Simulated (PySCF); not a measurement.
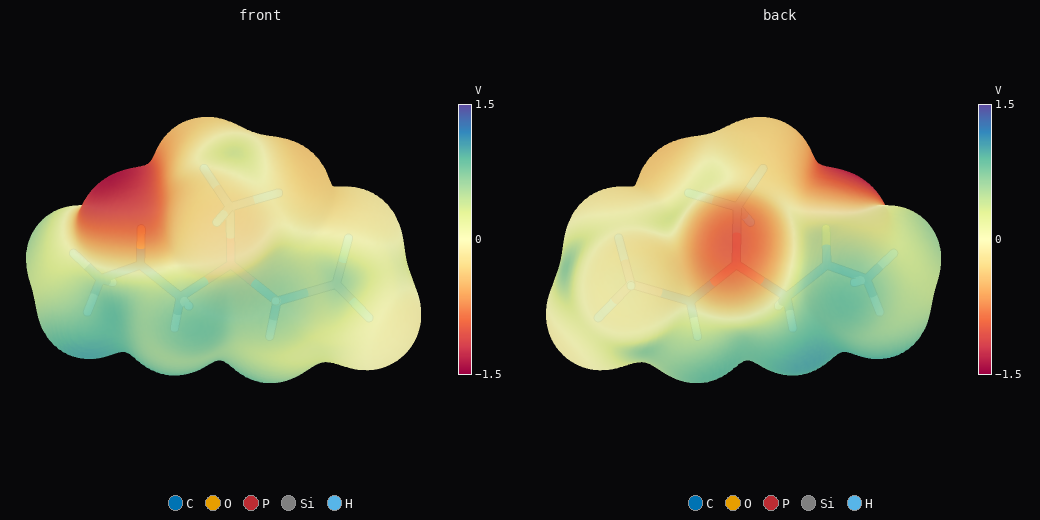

Figure. C$_{4}$H$_{13}$OPSi$_{2}$ (SMILES CC(=O)CP([SiH3])C[SiH3]). The molecular electrostatic potential painted on the density surface at 0.001 e/bohr³, seen from the front and from behind; red is negative and blue positive.

Geometry: GFN2-xTB.

Level of theory: PBE0/pcSseg-1, SCF density, gas phase, non-relativistic (PySCF 2.14.0).

```xyz
21

C    -3.4063    0.8460    0.0560
C    -2.1714    0.1752    0.5873
O    -1.9257    0.1072    1.7716
C    -1.2205   -0.3605   -0.4304
P     0.3985    0.5862   -0.2028
Si    0.7385   -0.0123    1.9463
C     1.5074   -0.6222   -1.0728
Si    3.2827    0.0422   -1.2554
H    -3.9715    0.1515   -0.5627
H    -3.1036    1.6849   -0.5690
H    -4.0272    1.2036    0.8733
H    -1.0137   -1.4162   -0.2360
H    -1.5851   -0.2355   -1.4518
H     0.3004   -1.3761    2.2408
H     2.2069   -0.0115    2.0733
H     0.2153    1.0295    2.8152
H     1.0867   -0.7712   -2.0709
H     1.4943   -1.5860   -0.5596
H     3.9130    0.2049    0.0532
H     3.2426    1.3212   -1.9631
H     4.0297   -0.9440   -2.0431
```

**Describe the electrostatic potential map.**

The most negative region (about −1.3 V) lies over O3, the most positive (about +1.0 V) over H9 and H13. O3 is a likely acceptor of a hydrogen bond.

The PBE0/pcSseg-1 NMR shielding run behind this (21 atoms in its input) took 57 s of wall time on one thread of Arm Neoverse V1, with a peak memory of 1.1 GiB. The host was shared, so the time is rough.
